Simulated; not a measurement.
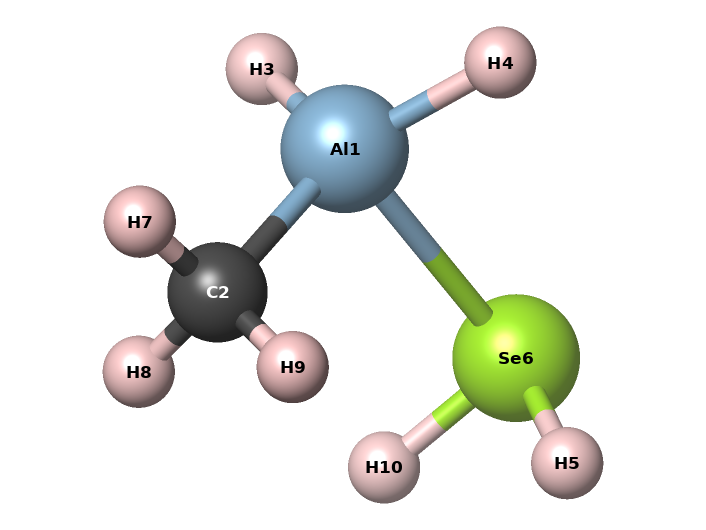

Numbered structure. The computed structure is the end point of a PBE0-D4/def2-TZVP optimisation.

How are the neighbours of atom 6 arranged?

Answer. Se6 has 3 neighbours (Al1 at 2.68, H5 at 1.47, H10 at 1.47 Å); the arrangement is trigonal pyramidal.

Describe the coordination of atom 2.

Answer. C2 has 4 neighbours (Al1 at 1.97, H7 at 1.10, H8 at 1.09, H9 at 1.09 Å); the arrangement is tetrahedral.

Run time: the PBE0-D4/def2-TZVP run behind this (10 atoms in its input) took 55 s of wall time on 4 threads of Arm Neoverse V1. The host was shared, and the program was a development build.
